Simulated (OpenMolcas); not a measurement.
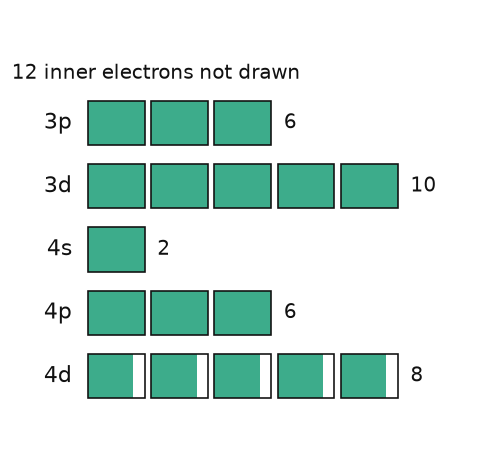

*The outer shells of the leading configuration of the lowest level: a box for each of the 2l + 1 orbitals, shaded by the share of the shell that is filled, with the electron count at the right.*

## Pd²⁺ complex: multiconfigurational calculation

Pd²⁺ with 8 ligands (F; cube, 2.366 Å), embedded in CaF2 by model potentials and point charges, whose field is part of the energies. Computed at this level: state-averaged SS-CASPT2, IPEA shift 0.25, imaginary shift 0.2 hartree, closed shells 4s 4p of the metal and the valence shells of the ligands correlated, active space 8 electrons in the shell 4d, basis ANO-RCC-VTZP on the metal and ANO-RCC-VDZP on the ligands, DKH2 scalar Hamiltonian, spin-orbit coupling by RASSI with atomic mean-field integrals (OpenMolcas).

**Input file**
```
&GATEWAY
Basis set
Pd.ANO-RCC-VTZP.
Pd1 0.0 0.0 0.0 Angstrom
End of basis
Basis set
F.ANO-RCC-VDZP.
L1 1.366011 1.366011 1.366011 Angstrom
L2 1.366011 1.366011 -1.366011 Angstrom
L3 1.366011 -1.366011 1.366011 Angstrom
L4 1.366011 -1.366011 -1.366011 Angstrom
End of basis
Basis set
Ca.EMB-AIMP.Pascual.0s.0s.ECP.CaF2.
PseudoCharge
* 21 symmetry-unique lattice sites within 7.6 angstrom
End of basis
Basis set
F.EMB-AIMP.Pascual.0s.0s.ECP.CaF2.
PseudoCharge
* 40 symmetry-unique lattice sites within 7.6 angstrom
End of basis
Symmetry
XYZ
AngMom=0.0 0.0 0.0
AMFI
RICD
XField
1348 Angstrom 0
* Evjen-weighted lattice charges
&SEWARD
&RASSCF
FileOrb=start.orb
Symmetry=1
Spin=3
nActEl=8 0 0
Inactive=29 29
Ras2=5 0
CIRoot=10 10 1
SDav=10
CIMx=300
Iter=150 100
PrWF=0.3
OrbListing=Nothing
MaxOrb=0
LevShft=1.0
>>> COPY $Project.JobIph JOB001
&RASSCF
FileOrb=start.orb
Symmetry=1
Spin=1
nActEl=8 0 0
Inactive=29 29
Ras2=5 0
CIRoot=15 15 1
SDav=15
CIMx=300
Iter=150 100
PrWF=0.3
OrbListing=Nothing
MaxOrb=0
LevShft=1.0
>>> COPY $Project.JobIph JOB002
&RASSI
NrOfJobIphs=2 10 15
1 2 3 4 5 6 7 8 9 10
1 2 3 4 5 6 7 8 9 10 11 12 13 14 15
IphNames
JOB001
JOB002
EJob
SpinOrbit
DIPRint=1.0
SOCoupling=1000.0
Subsets=2
Property=9
'ANGMOM' 1 'ANGMOM' 2 'ANGMOM' 3 'MLTPL  1' 1 'MLTPL  1' 2 'MLTPL  1' 3
'AMFI' 1 'AMFI' 2 'AMFI' 3
SOProperty=3
'ANGMOM' 1 'ANGMOM' 2 'ANGMOM' 3
>>> COPY JOB001 $Project.JobIph
&CASPT2
Multistate=10 1 2 3 4 5 6 7 8 9 10
NoMult
Frozen=12 10
IPEA=0.25
Imaginary=0.2
MaxIter=60
WThr=0.0 0.3 0.05
PrWF=0.5
NoMix
>>> COPY JOB002 $Project.JobIph
&CASPT2
Multistate=15 1 2 3 4 5 6 7 8 9 10 11 12 13 14 15
NoMult
Frozen=12 10
IPEA=0.25
Imaginary=0.2
MaxIter=60
WThr=0.0 0.3 0.05
PrWF=0.5
NoMix
```

The file start.orb holds starting orbitals from an earlier step. A driver script formed the levels outside the program, from RASSI's spin-orbit matrix and the CASPT2 energies (for multi-state variants, the effective Hamiltonian), averaged over the components of each term or state. The log and the time are those of the CASPT2 step.

Hardware: 1 thread of Arm Neoverse V1, 24 GiB of memory available, shared host.

Launched with:
```bash
OMP_NUM_THREADS=1 MOLCAS_MEM=2457 MOLCAS_PROJECT=a pymolcas a.inp > a.log  # once for each step of the input, in one work folder
```

**Output (extracts)**
```
--- CASPT2 ---
Orbital specifications:
      -----------------------

      Symmetry species                           1   2
                                                ag  au
      Frozen orbitals                           12  10
      Inactive orbitals                         17  19
      Active orbitals                            5   0
      Secondary orbitals                        58  59
      Deleted orbitals                           0   0
      Number of basis functions                 92  88
Type of calculation                        SS-CASPT2
      Fock operator                              state-specific
      IPEA shift                                 0.25
      Real shift                                 0.00
      Imaginary shift                            0.20
      The input orbitals will be transformed to quasi-canonical
Reference energy:       -5839.9347029826
      E2 (Non-variational):      -2.1617790015
      Shift correction:          -0.0048351048
      E2 (Variational):          -2.1666141064
      Total energy:           -5842.1013170890
      Residual norm:              0.0000000826
      Reference weight:           0.68275
      Contributions to the CASPT2 correlation energy
      Active & Virtual Only:         -0.2117680800
      One Inactive Excited:          -0.2783003386
      Two Inactive Excited:          -1.6717105829
Reference energy:       -5839.9347029825
      E2 (Non-variational):      -2.1624750299
      Shift correction:          -0.0048507530
      E2 (Variational):          -2.1673257829
      Total energy:           -5842.1020287654
      Residual norm:              0.0000000925
      Reference weight:           0.68252
      Contributions to the CASPT2 correlation energy
      Active & Virtual Only:         -0.2121075403
      One Inactive Excited:          -0.2784723921
      Two Inactive Excited:          -1.6718950976
::    CASPT2 Root  1     Total energy:  -5842.10131709
::    CASPT2 Root  2     Total energy:  -5842.10202877
::    CASPT2 Root  3     Total energy:  -5842.10141500
::    CASPT2 Root  4     Total energy:  -5842.07656307
::    CASPT2 Root  5     Total energy:  -5842.07492984
::    CASPT2 Root  6     Total energy:  -5842.07690263
::    CASPT2 Root  7     Total energy:  -5842.04009395
::    CASPT2 Root  8     Total energy:  -5842.03512506
::    CASPT2 Root  9     Total energy:  -5842.03436795
::    CASPT2 Root 10     Total energy:  -5842.03533143
--- CASPT2 ---
Orbital specifications:
      -----------------------

      Symmetry species                           1   2
                                                ag  au
      Frozen orbitals                           12  10
      Inactive orbitals                         17  19
      Active orbitals                            5   0
      Secondary orbitals                        58  59
      Deleted orbitals                           0   0
      Number of basis functions                 92  88
Type of calculation                        SS-CASPT2
      Fock operator                              state-specific
      IPEA shift                                 0.25
      Real shift                                 0.00
      Imaginary shift                            0.20
      The input orbitals will be transformed to quasi-canonical
Reference energy:       -5839.8751194497
      E2 (Non-variational):      -2.1807858108
      Shift correction:          -0.0051359140
      E2 (Variational):          -2.1859217248
      Total energy:           -5842.0610411745
      Residual norm:              0.0000001819
      Reference weight:           0.67873
      Contributions to the CASPT2 correlation energy
      Active & Virtual Only:         -0.2176801367
      One Inactive Excited:          -0.2866015601
      Two Inactive Excited:          -1.6765041140
Reference energy:       -5839.8751194495
      E2 (Non-variational):      -2.1808928325
      Shift correction:          -0.0051419366
      E2 (Variational):          -2.1860347690
      Total energy:           -5842.0611542185
      Residual norm:              0.0000001765
      Reference weight:           0.67869
      Contributions to the CASPT2 correlation energy
      Active & Virtual Only:         -0.2177063571
      One Inactive Excited:          -0.2866526342
      Two Inactive Excited:          -1.6765338412
::    CASPT2 Root  1     Total energy:  -5842.06104117
::    CASPT2 Root  2     Total energy:  -5842.06115422
::    CASPT2 Root  3     Total energy:  -5842.06124386
::    CASPT2 Root  4     Total energy:  -5842.05692475
::    CASPT2 Root  5     Total energy:  -5842.05662742
::    CASPT2 Root  6     Total energy:  -5842.02445678
::    CASPT2 Root  7     Total energy:  -5842.02414091
::    CASPT2 Root  8     Total energy:  -5842.02453417
::    CASPT2 Root  9     Total energy:  -5842.00983393
::    CASPT2 Root 10     Total energy:  -5842.01172802
::    CASPT2 Root 11     Total energy:  -5842.01204370
::    CASPT2 Root 12     Total energy:  -5842.01879966
::    CASPT2 Root 13     Total energy:  -5841.98718039
::    CASPT2 Root 14     Total energy:  -5841.98723140
::    CASPT2 Root 15     Total energy:  -5841.91000404
```

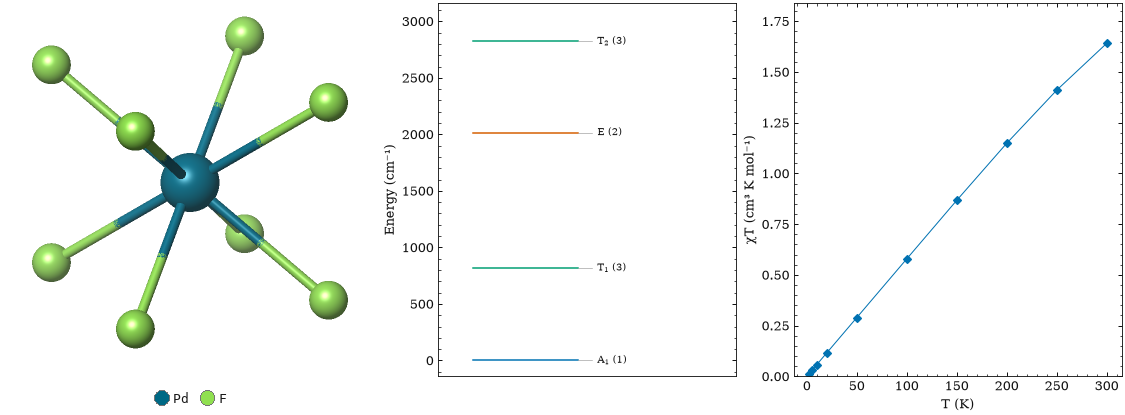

*Pd²⁺ (4d⁸) as a dopant in CaF₂, a cluster with its 8 nearest F⁻ at 2.366 Å (cube) embedded in model potentials and point charges; the geometry was set, not optimised, and its levels and susceptibility. Labels give the representation in O, Td, D4 or D3 as the site allows (double group for half-integer spin) where it could be assigned and, in brackets, the degeneracy; spin-free states, where drawn, share the zero of the spin-orbit levels. Powder susceptibility by Van Vleck's formula.*

The ground level is A₁, non-degenerate, 99 % from states of spin multiplicity 3. The next level lies at 817 cm⁻¹ (T₁). χT is 0.0116 cm³ K mol⁻¹ at 2 K and 1.64 at 300 K, an effective moment of 3.62 μB.

**Results in brief**

- outcome: converged; degenerate states are split by up to 485 cm⁻¹
- energy of the lowest spin-free term: −5842.10159 hartree
- energy of the lowest spin-orbit level: −5842.11203 hartree
- CASPT2 correlation energy: −2.1669 hartree
- largest spread among components of a term: 485.0 cm⁻¹
- lowest reference weight: 0.676
- wall time: 3.3 min
- peak memory: 0.4 GiB

**Remarks**

The components of ¹T1, which symmetry makes degenerate, are split by 485 cm⁻¹ in CASPT2, and those of 5 more by over 50 cm⁻¹. This is an artefact; the levels of such states rest on averages and are uncertain by about as much. Limits: the geometry is set by hand, with no relaxation.
